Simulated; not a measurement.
CH7B2N (SMILES B[NH2+]B[CH2]) (charge +1, doublet)

Input

```
crystal:
  periodic: [false, false, false]
  atoms:
    - {symbol: C, position_ang: [0.177112, -0.191243, 2.163241]}
    - {symbol: B, position_ang: [-0.042518, 1.411841, -0.898211]}
    - {symbol: B, position_ang: [-0.140556, 1.167097, 1.586092]}
    - {symbol: N, position_ang: [0.713782, 1.702116, 0.390274]}
    - {symbol: H, position_ang: [-0.932778, 2.161721, -1.171299]}
    - {symbol: H, position_ang: [0.287455, 0.435508, -1.504453]}
    - {symbol: H, position_ang: [-1.024163, 1.901025, 1.922737]}
    - {symbol: H, position_ang: [0.798690, 2.719398, 0.520465]}
    - {symbol: H, position_ang: [1.648209, 1.277688, 0.387179]}
    - {symbol: H, position_ang: [0.968049, -0.860173, 1.802814]}
    - {symbol: H, position_ang: [-0.396719, -0.581472, 3.010834]}
basis:
  gaussian:
    orbitals: def2-TZVPD
output:
  forces: true
  orbitals: {seedname: orbitals}
total_charge: 1
hamiltonian:
  xc: pbe0
magnetization:
  spin_polarized: true
  initial_magnetization: 1
```

Launched as:

```sh
dft run input.yaml --threads 2 --pin off --max-ram 4350MiB --events-out events.jsonl --progress --plain --runs-dir runs
```

Geometry: PBE0-D3(BJ)/def2-SVP.

Method: isolated molecule in a Gaussian basis; Kohn-Sham density functional theory, functional PBE0.

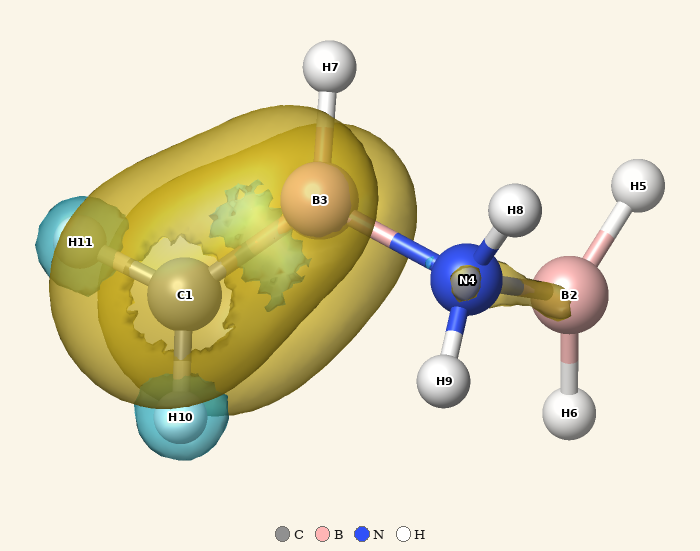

Figure 1. Isosurfaces of the spin density at +0.015 (yellow) and −0.015 e/Å³ (cyan), seen at a tilt.

Describe the spin distribution.

The unpaired spin (1 electron) lies mostly on C1 (about 0.6) and B3 (about 0.3), in electrons by Hirshfeld's partition.

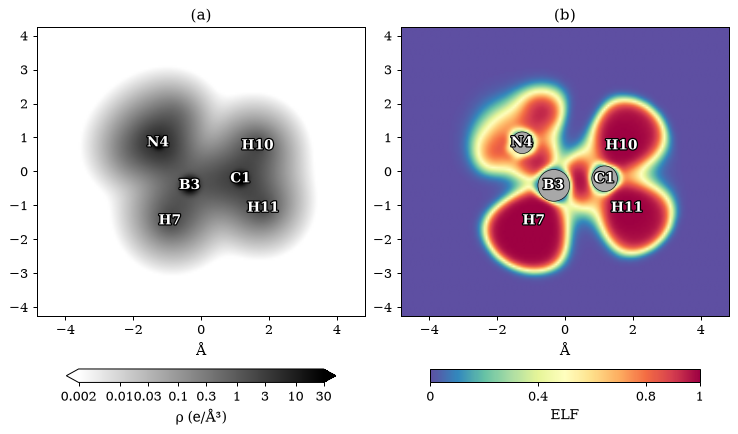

Figure 2. (a) total electron density; (b) electron localisation function on the plane of atoms B3, C1 and H11. Grey discs cover the atomic cores in the ELF map.

What do the fields say about this system?

Atoms in the plane: C, B, N and H. C–B (1.51 Å): ρ is about 1.6 e/Å³ halfway; the ELF peaks at about 0.95 between the atoms, as expected for localised, covalent bonding. B–N (1.56 Å): ρ at the midpoint is about 1.4 e/Å³; the ELF peaks at about 0.95 between the atoms (a shared but strongly polarised pair). C–H (1.10 Å): ρ is about 2.1 e/Å³ halfway; the ELF climbs to about 1 towards the hydrogen, as it does in any bond to H; an ordinary covalent bond to hydrogen. B–H (1.20 Å): the density is about 1.3 e/Å³ at the midpoint; the ELF climbs to about 1 towards the hydrogen (an ordinary covalent bond to hydrogen).

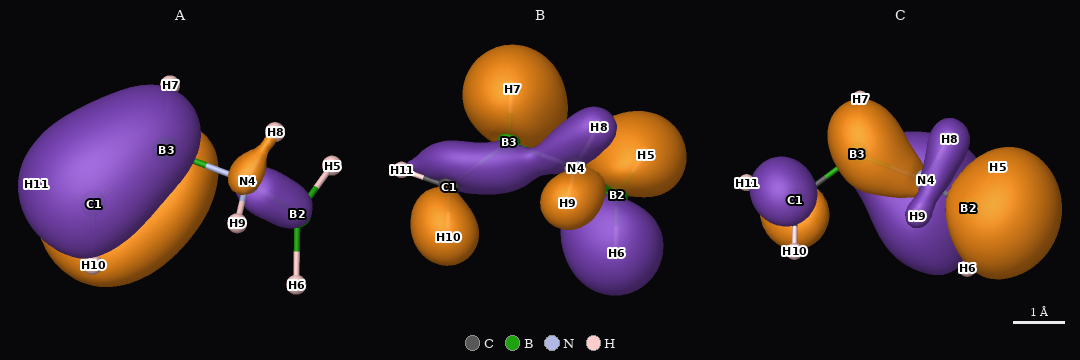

Figure 3. Three frontier orbitals at ±0.1 Å⁻³ᐟ² (orange and purple are the two phases), in no order.

Which picture is the HOMO−1, the HOMO and the LUMO? All are α orbitals.

B is the HOMO−1 (α) (−15.37 eV). It lies mainly on B2 (about 20 %), H7 (about 15 %), B3 (about 15 %), H6 (about 15 %), H5 (about 10 %) and C1 (about 10 %). A is the HOMO (α) (−13.33 eV). It lies mainly on C1 (about 60 %) and B3 (about 25 %); π-bonding across C1–B3. C is the LUMO (α) (−7.41 eV). Its weight (Hirshfeld) is mainly on B2 (about 55 %), B3 (about 10 %), C1 (about 10 %) and N4 (about 10 %).

What is the gap between the highest occupied and lowest empty α orbitals?

5.92 eV between the orbital energies.

Run time: the run behind this (11 atoms in its input) took 13 s of wall time on 2 threads of Intel Xeon Platinum 8259CL (Skylake/Cascade Lake). The host was shared with other jobs. The program was a development build.
